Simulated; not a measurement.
# Electron transmission: Cu chain with a Zn atom on top of one atom

The transmission of a Cu chain with a Zn atom on top of one atom, at zero bias (PBE). The grey steps count the channels that the perfect lead has open at each energy, the most that could pass. The atoms stand where they were built, without relaxation. Both spins are treated alike.

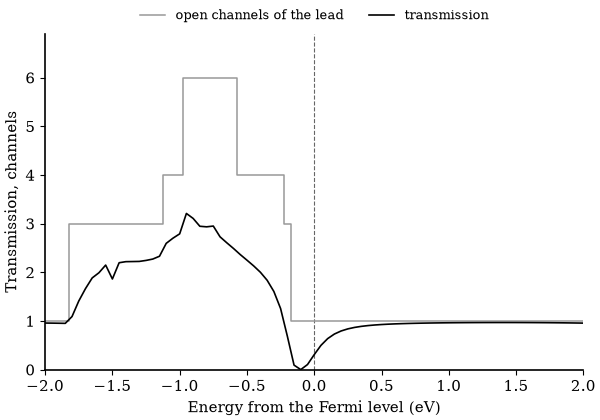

At the Fermi level the lead offers one channel for each spin, of which 0.308 gets through. That makes a conductance of 0.308 G₀ (G₀ = 2e²/h). From 0.8 to 2.0 eV over 95 % of what the lead offers passes. The leads are straight, evenly spaced chains, which a free chain of such atoms needn't be.

Unless a measurement is named, the values are calculated.

Measured cost: 44 min on 2 threads of AMD EPYC 7R43 (Zen 3), shared host (SCF and transmission, PBE, ZnCu11, 12 atoms, k-mesh 1×1×3, cutoff 420 eV).
